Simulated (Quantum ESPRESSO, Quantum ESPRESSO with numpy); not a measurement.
# Carriers in GeF2 (invented, fluorite type), part 6 of 6

Aim: where do the bands of GeF2 (invented, fluorite type) have their extrema, how heavy are electrons and holes, and what Seebeck coefficient follows?

Quantum ESPRESSO 7.5; DFT LDA, scalar-relativistic, plane waves, GBRV ultrasoft pseudopotentials.

So far. Step 6 (Bands along a path): On this path the gap is indirect, 3.67 eV, with the valence top at L and the conduction bottom between Γ and X. The least direct gap is 4.07 eV. Step 9 (Effective masses): The refined gap is 3.662 eV, 6 meV under the value on the ground-state mesh, which misses an extremum.

**10. Boltzmann transport at constant relaxation time**

Boltzmann transport with one relaxation time: doping only moves the chemical potential, and τ drops out of the Seebeck and Hall coefficients.

This step: DFT LDA, scalar-relativistic, plane waves, GBRV ultrasoft pseudopotentials (Quantum ESPRESSO with numpy post-processing).

Numbers from this step:

```
hole density-of-states mass at 300 K     : 26.1 m_e, all valleys
electron density-of-states mass at 300 K : 2.99 m_e, all valleys; rough where light
gap used                                 : 3.662 eV
```

Rigid bands, constant relaxation time; rows that the mesh does not resolve are left out; x, y and z agree. Transport, by row, the first 40 of 48 rows:

```tsv
T (K)	doping (cm^-3, + holes)	mu - E_VBM (eV)	S x (uV/K)	sigma/tau x (1/(Ω m s))	kappa_e/tau x (W/(m K s))	S² sigma/tau x (W/(m K² s))	R_H, B along z (cm³/C)	Lorenz number (1e-8 V²/K²)	conductivity mass (m_e)	minority/majority carriers	mean S with tau ~ 1/DOS (uV/K)
300	-1.00e21	3.788	-69.3	3.73e19	2.42e14	1.79e11	-0.00526	2.16	0.755	7.70e-64	-55.1
300	-3.00e20	3.705	-148.3	1.14e19	6.38e13	2.51e11	-0.0175	1.86	0.739	6.50e-62	-128.8
300	-1.00e20	3.662	-235.7	3.84e18	2.00e13	2.13e11	-0.0526	1.74	0.735	1.00e-60	-210.1
300	-3.00e19	3.626	-336.7	1.15e18	5.87e12	1.31e11	-0.176	1.69	0.733	1.40e-59	-307.5
300	-1.00e19	3.596	-430.6	3.85e17	1.94e12	7.14e10	-0.527	1.68	0.732	1.30e-58	-400.1
300	-3.00e18	3.565	-534	1.16e17	5.81e11	3.29e10	-1.76	1.68	0.732	1.50e-57	-503.1
300	-1.00e18	3.536	-628.6	3.85e16	1.94e11	1.52e10	-5.27	1.68	0.732	1.30e-56	-597.6
300	-1.00e17	3.477	-827	3.85e15	1.94e10	2.63e9	-52.7	1.68	0.732	1.30e-54	-795.9
300	1.00e17	0.2694	1088	8.66e14	3.02e9	1.03e9	-0.543	1.16	3.25	1.30e-54	1110
300	1.00e18	0.2098	889.7	8.66e15	3.02e10	6.86e9	-0.0543	1.16	3.25	1.30e-56	911.4
300	3.00e18	0.1814	795	2.60e16	9.05e10	1.64e10	-0.0182	1.16	3.25	1.50e-57	816.8
300	1.00e19	0.1503	691.3	8.66e16	3.02e11	4.14e10	-0.00549	1.16	3.25	1.30e-58	713.1
300	3.00e19	0.1218	596.6	2.60e17	9.05e11	9.25e10	-0.00187	1.16	3.25	1.50e-59	618.5
300	1.00e20	0.0905	492.8	8.65e17	3.02e12	2.10e11	-6.07e-4	1.16	3.26	1.30e-60	515.1
300	3.00e20	0.0616	398	2.59e18	9.08e12	4.11e11	-2.45e-4	1.17	3.26	1.40e-61	421.4
300	1.00e21	0.0286	293.9	8.58e18	3.05e13	7.41e11	-1.17e-4	1.19	3.28	1.20e-62	320.7
600	-1.00e21	3.776	-122.8	3.66e19	4.24e14	5.52e11	-0.00529	1.93	0.769	1.40e-31	-101
600	-3.00e20	3.672	-216	1.12e19	1.16e14	5.23e11	-0.0175	1.73	0.755	3.40e-30	-192.1
600	-1.00e20	3.604	-308	3.75e18	3.75e13	3.56e11	-0.0526	1.67	0.751	3.90e-29	-282.6
600	-3.00e19	3.537	-410.8	1.13e18	1.11e13	1.90e11	-0.175	1.64	0.749	4.70e-28	-384.8
600	-1.00e19	3.479	-505.2	3.76e17	3.70e12	9.60e10	-0.526	1.64	0.749	4.30e-27	-479
600	-3.00e18	3.417	-608.9	1.13e17	1.11e12	4.18e10	-1.75	1.63	0.749	4.80e-26	-582.5
600	-1.00e18	3.36	-703.5	3.76e16	3.69e11	1.86e10	-5.26	1.63	0.749	4.30e-25	-677.2
600	-1.00e17	3.241	-901.9	3.76e15	3.69e10	3.06e9	-52.6	1.63	0.749	4.30e-23	-875.6
600	1.00e17	0.5784	1122	8.07e14	4.92e9	1.02e9	-7.17	1.02	3.49	4.30e-23	-
600	1.00e18	0.4594	923	8.07e15	4.92e10	6.88e9	-0.717	1.02	3.49	4.30e-25	963.5
600	3.00e18	0.4026	828.4	2.42e16	1.48e11	1.66e10	-0.239	1.02	3.49	4.80e-26	868.8
600	1.00e19	0.3403	724.6	8.07e16	4.92e11	4.24e10	-0.0718	1.02	3.49	4.30e-27	765.1
600	3.00e19	0.2834	629.9	2.42e17	1.48e12	9.61e10	-0.024	1.02	3.49	4.80e-28	670.4
600	1.00e20	0.2209	526.1	8.07e17	4.93e12	2.23e11	-0.00722	1.02	3.49	4.30e-29	566.6
600	3.00e20	0.1635	431.2	2.42e18	1.48e13	4.50e11	-0.00244	1.02	3.5	4.70e-30	471.8
600	1.00e21	0.0988	326.5	8.04e18	5.01e13	8.57e11	-7.67e-4	1.04	3.51	4.10e-31	367.5
900	-1.00e21	3.753	-160.9	3.58e19	5.85e14	9.27e11	-0.00532	1.82	0.787	9.80e-21	-134.1
900	-3.00e20	3.624	-258.3	1.09e19	1.66e14	7.29e11	-0.0177	1.69	0.773	1.70e-19	-230.8
900	-1.00e20	3.528	-351.3	3.66e18	5.42e13	4.52e11	-0.0529	1.65	0.769	1.80e-18	-323.4
900	-3.00e19	3.431	-454.5	1.10e18	1.62e13	2.27e11	-0.176	1.63	0.768	2.10e-17	-426.4
900	-1.00e19	3.345	-549	3.67e17	5.37e12	1.11e11	-0.529	1.63	0.768	1.90e-16	-520.8
900	-3.00e18	3.251	-652.7	1.10e17	1.61e12	4.69e10	-1.76	1.62	0.768	2.10e-15	-624.5
900	-1.00e18	3.166	-747.4	3.67e16	5.37e11	2.05e10	-5.29	1.62	0.768	1.90e-14	-719.2
900	-1.00e17	2.987	-945.8	3.67e15	5.37e10	3.28e9	-52.9	1.62	0.767	1.90e-12	-917.6
```

Mean of the diagonal. Seebeck coefficient against p-type doping:

```tsv
p-type doping (cm^-3)	300 K (μV/K)	600 K (μV/K)	900 K (μV/K)
1.0e17	1088	1122	1137
1.0e18	890	923	938
3.0e18	795	828	844
1.0e19	691	725	740
3.0e19	597	630	645
1.0e20	493	526	541
3.0e20	398	431	446
1.0e21	294	326	342
```

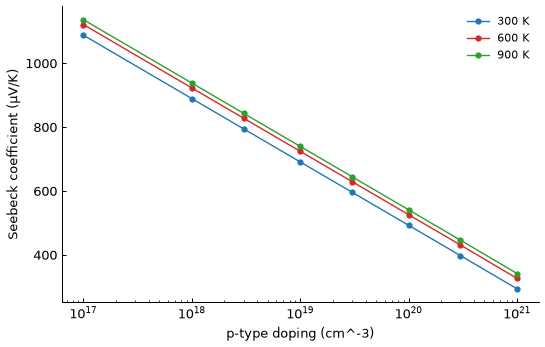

Seebeck coefficient against p-type doping.

The density of states has structure finer than the step of the table below, so its rows give means over 0.5 eV, whole bins alone (the curve runs from -1.5 to 5.14 eV). Peaks (eV: height): -0.02: 6.73, 4.70: 2.95.

The density of states by energy, zero at the valence-band maximum; means over each step:

```tsv
energy (eV)	density of states (states/eV/cell)
-1.0	0.412
-0.5	1.19
0.0	2.04
0.5	0
1.0	0
1.5	0
2.0	0
2.5	0
3.0	0
3.5	0.0475
4.0	0.568
4.5	1.44
```

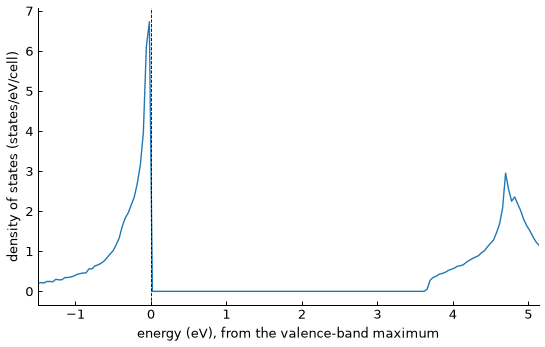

Density of states against energy.

Settings: bands on 18×18×18 points, 1247 star functions (5 a point), sums on 108×108×108; no shift of the gap.

The thermal density-of-states mass of electrons, 3.0 mₑ, agrees with 2.8 mₑ from the curvature and the valley count.

**11. Results**

```
gap                                                      : 3.662 eV, indirect
valence-band maximum                                     : L
conduction-band minimum                                  : Γ–X at 0.80
electron masses (mₑ)                                     : 0.516, 0.516, 2.28
electron valleys                                         : 6
hole masses (mₑ)                                         : 0.833, 17.7, 17.7
hole valleys                                             : 4
Seebeck coefficient at 300 K, n-type 1e19 cm⁻³ (x, y, z) : -431, -431, -431 µV/K
Seebeck coefficient at 300 K, p-type 1e19 cm⁻³ (x, y, z) : 691, 691, 691 µV/K
```

In words: GeF2 (invented, fluorite type) has an indirect gap of 3.66 eV at this level, from L to Γ–X at 0.80, with conductivity masses of 0.69 mₑ (from the curvature) for electrons and 2.3 mₑ for holes. The conduction valley is strongly anisotropic: its heaviest mass is 4.4 times its lightest. At 1e20 cm⁻³ and 300 K the power factor over τ is about equal for electrons and holes. Between 1e17 and 1e18 cm⁻³ the Seebeck coefficient of holes falls by 198 µV/K, the (k/e) ln 10 = 198 µV/K a decade of a non-degenerate gas. At 300 K and 1e18 cm⁻³ the holes give a Lorenz number of 1.16e-8 V²/K², against 1.86e-8 for one parabolic band: bands that are flat along one direction or narrow against kT pull it down (1.49e-8 in two dimensions). Holes in wide-gap halides tend to trap themselves and hop, and such crystals are hard to dope, so the p-type rows are formal. Semilocal functionals usually give gaps that are too small, and light masses that are too light along with them. Spin–orbit coupling is left out, which can shift and split bands of the heavier elements. The structure was built on a prototype and is not known to exist; its stability against other structures was not tested. A zone-centre mode is imaginary: this structure is unstable and would distort.

Wall times in the study that this comes from, which may hold more runs than are used here (Quantum ESPRESSO's pw.x, LDA, GeF2, 3 atoms, cutoff 45 Ry), all on 4 MPI ranks of Arm Neoverse V1, shared host:

| run | k-mesh | dense mesh | runs | wall time |
| --- | --- | --- | --- | --- |
| SCF | 6×6×6 | – | 1 | 2.2 s |
| cell relaxation | 8×8×8 | – | 1 | 16 s |
| SCF | 8×8×8 | – | 1 | 4.3 s |
| states at fixed density | 18×18×18 | 18×18×18 | 1 | 9.4 s |
| bands at fixed density | – | – | 4 | 2.5 to 7.7 s each |

Each time is that of one step. Some steps read the files of earlier runs, which need not all be listed here.

[Launcher and loader lines and one remark on files are left out of these logs.]

[Logs are printed without paths, hosts, clocks, repeated set-up lines and the standing remarks that a program may print on its own settings, such as how far it seeks lower states.]

[Hosts, paths, dates, database ids (printed as entryN), source tags and the programs' standing remarks are cut or masked in the printed files.]
